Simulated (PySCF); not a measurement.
A series of calculations on CH$_{5}$Al and related structures

## 1. Relaxation

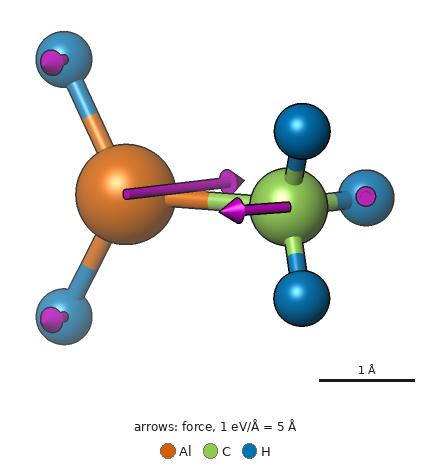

Starting geometry of CH$_{5}$Al with the computed forces as purple arrows. A ball-and-stick model, seen at a tilt.

These are results of RKS PBE0-D4/def2-TZVP, density fitting (PySCF 2.14.0), not measurements. 

Q: What follows when this structure is relaxed?

A: It isn't relaxed: the largest force vector, on the Al atom, is 0.33 eV/Å. The final displacements follow the starting forces only in part (cosine between the two patterns 0.66). The atom that moves furthest after the best rigid fit is the Al atom (0.050 Å). By element the largest moves are Al 0.050 Å, H 0.028 Å, C 0.010 Å. Some distances before and after: Al–C 1.958 → 1.950 Å. Over 2 geometry steps the energy falls by 0.23 kcal/mol.

## 2. Relaxation

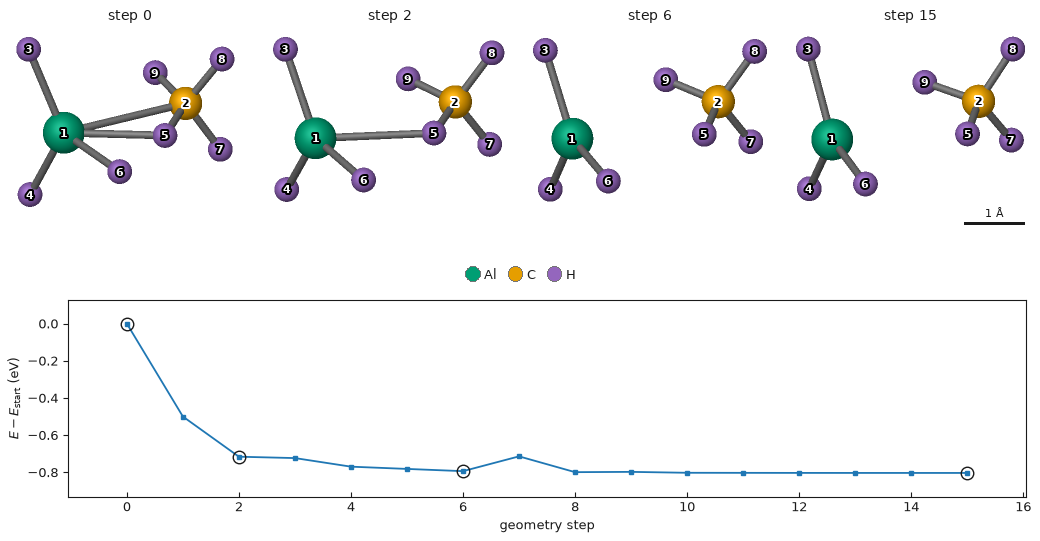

Frames of a relaxation of CH7Al (started from a transition state, displaced along its imaginary mode), marked on the history of the run. The picture is a ball-and-stick view, seen at a tilt.

All numbers below come from PySCF, RKS PBE0-D4/def2-TZVP, density fitting. 

Q: Describe the path.

A: The largest move after the best rigid fit is that of H6, 0.71 Å. By element the largest moves are H 0.71 Å, Al 0.30 Å, C 0.23 Å. Some distances before and after: Al1–H5 1.717 → 2.298 Å, Al1–C2 2.273 → 2.777 Å, C2–H5 1.127 → 1.099 Å, Al1–H6 1.615 → 1.589 Å. Bonds break, among them: Al1–H5 (1.72 → 2.30 Å). Among the angles between lasting bonds that change: H5–C2–H9 134.4° → 113.9°, H3–Al1–H4 128.7° → 120.0°, H5–C2–H8 99.3° → 107.5°. After 15 geometry steps the energy has fallen by 0.803 eV. The run took 52 s on 4 threads of AMD EPYC 7B13, on a shared host. From step 0 to 2: H6 moves most (0.38 Å), energy −0.716 eV. From step 2 to 6: H6 moves most (0.28 Å), energy −0.078 eV. From step 6 to 15: H6 moves most (0.07 Å), energy −0.010 eV.

```tsv
step	E − E(0), eV
0	0.0000
1	-0.4997
2	-0.7159
3	-0.7232
4	-0.7694
5	-0.7815
6	-0.7936
7	-0.7140
8	-0.7990
9	-0.7974
10	-0.8023
11	-0.8027
12	-0.8030
13	-0.8031
14	-0.8032
15	-0.8032
```

## 3. Reaction

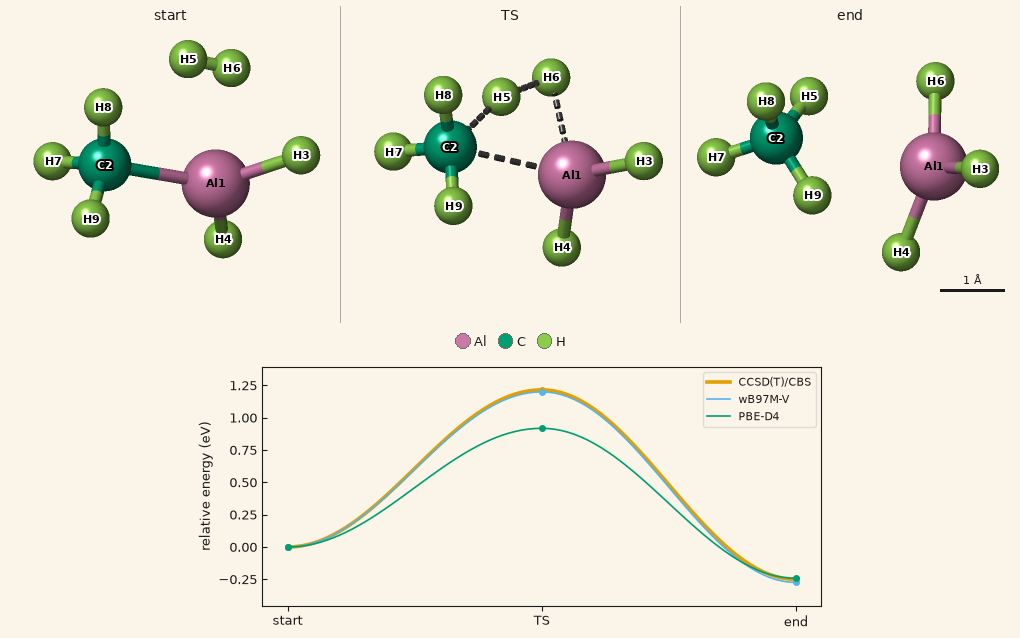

A reaction step of CH7Al, with its energy diagram. A ball-and-stick model, seen at a tilt. Dashed sticks mark bonds that form or break.

Stationary points at PBE0-D4/def2-TZVP, single-point energies with CCSD(T)/CBS, wB97M-V, PBE-D4 (def2-TZVPP where no basis is named; PySCF 2.14.0). The energies are electronic, without zero-point or thermal terms, and both ends are the relaxed geometries reached downhill from the saddle, with any fragments still in contact. CCSD(T)/CBS stands for a frozen-core estimate: MP2 correlation extrapolated from def2-TZVPP and def2-QZVPP, CCSD(T) minus MP2 from the smaller set.

### Describe the step and its energetics.

Counted by bonded pieces, the start holds CH₅Al + H₂ and the end holds AlH₃ + CH₄. From the start over the saddle to the end, bonds form: Al1–H6 (2.24 → 1.74 → 1.59 Å), C2–H5 (2.80 → 1.48 → 1.10 Å). Bonds break: Al1–C2 (1.96 → 2.14 → 2.78 Å), H5–H6 (0.76 → 1.06 → 2.39 Å). The saddle has one imaginary mode, 1337i cm⁻¹. The end the start keeps a soft imaginary mode of 142i cm⁻¹, so it isn't quite a minimum. The end the end keeps a soft imaginary mode of 57i cm⁻¹, so it isn't quite a minimum. With CCSD(T)/CBS the barrier is 1.22 eV from the start and 1.47 eV from the end, and the end lies 0.25 eV below the start.

| level | barrier from the start (eV) | barrier from the end (eV) | the end less the start (eV) |
| --- | --- | --- | --- |
| CCSD(T)/CBS | 1.22 | 1.47 | −0.25 |
| wB97M-V | 1.20 | 1.47 | −0.27 |
| PBE-D4 | 0.92 | 1.16 | −0.24 |

Against CCSD(T)/CBS, wB97M-V comes closest on the barrier from the start (−0.02 eV) and PBE-D4 misses most (−0.30 eV).

Limits of the set-up: the start holds two separate molecules, 2.2 Å apart at their closest, whose relative position is a soft coordinate.
